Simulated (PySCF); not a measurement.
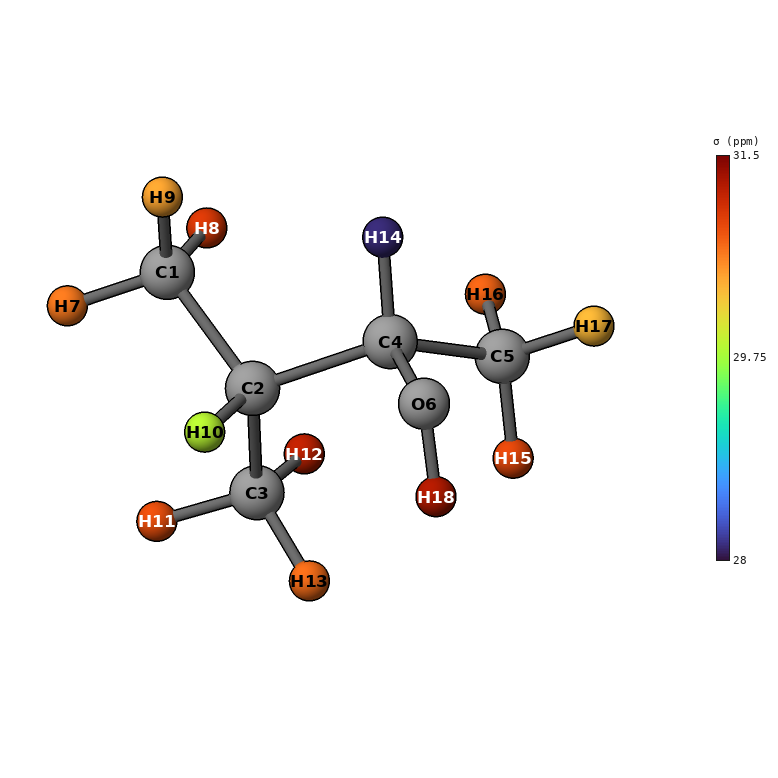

Atoms are coloured by their isotropic NMR shieldings (H only, the others grey). Geometry: an image of a reaction path computed with GFN2-xTB, not a minimum. Level of theory: GIAO PBE0/pcSseg-1 NMR shielding, non-relativistic, gas phase (PySCF 2.14.0).

**Which H atom is the most shielded (lowest chemical shift)?**

H18 (31.24 ppm).

**Which H atom is the least shielded (highest chemical shift)?**

H14 (28.13 ppm).

**How wide is the range of H shifts?**

3.11 ppm.

List the isotropic NMR shieldings of the H atoms.

```
atom  σ (ppm)
  H7    30.65
  H8    30.98
  H9    30.45
 H10    29.86
 H11    30.85
 H12    31.17
 H13    30.70
 H14    28.13
 H15    30.90
 H16    30.74
 H17    30.35
 H18    31.24
```

Timing: the PBE0/pcSseg-1 NMR shielding run behind this (18 atoms in its input) needed 48 s (wall time) on one thread (processor not recorded).
